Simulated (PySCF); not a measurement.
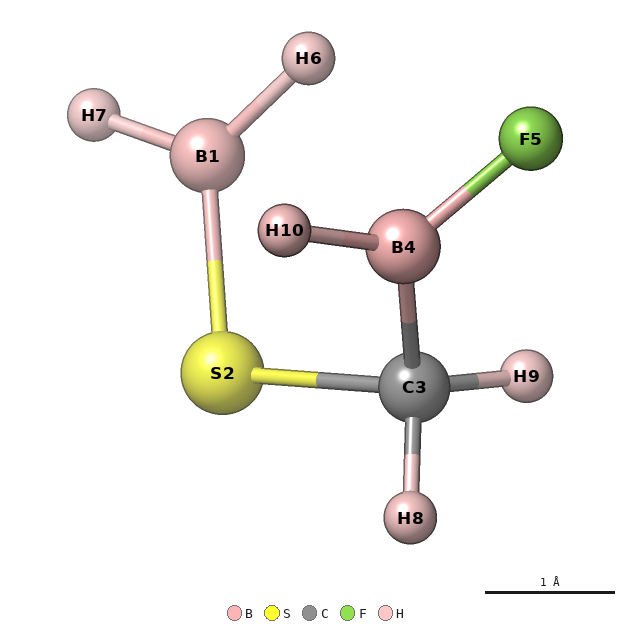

Orthographic view. Distant atoms are faded towards the background colour. The computed structure is the end point of a GFN2-xTB optimisation. No frequency run is at hand to confirm it as a minimum.

Write a Z-matrix (Å, degrees) in the order of the atom numbers, with these reference atoms: 2 to 1; 3 to 2, 1; 4 to 3, 2, 1; 5 to 4, 3, 2; 6 to 1, 2, 3; 7 to 1, 6, 2; 8 to 3, 4, 5; 9 to 3, 8, 4; 10 to 4, 5, 3.

```
B  
S    1   1.744
C    2   1.850   1   104.3
B    3   1.576   2   109.4   1    49.1
F    4   1.313   3   119.3   2  -125.9
H    1   1.168   2   120.3   3     0.5
H    1   1.166   6   122.9   2  -179.4
H    3   1.090   4   112.8   5   118.6
H    3   1.089   8   108.2   4   127.5
H    4   1.173   5   117.2   3  -179.2
```

Run time: the TDDFT wB97X-D/def2-SVPD run behind this (10 atoms in its input) took 35 s of wall time on one thread of Intel Xeon at 2.5 GHz, with a peak memory of 0.62 GiB. The host was shared with other jobs.
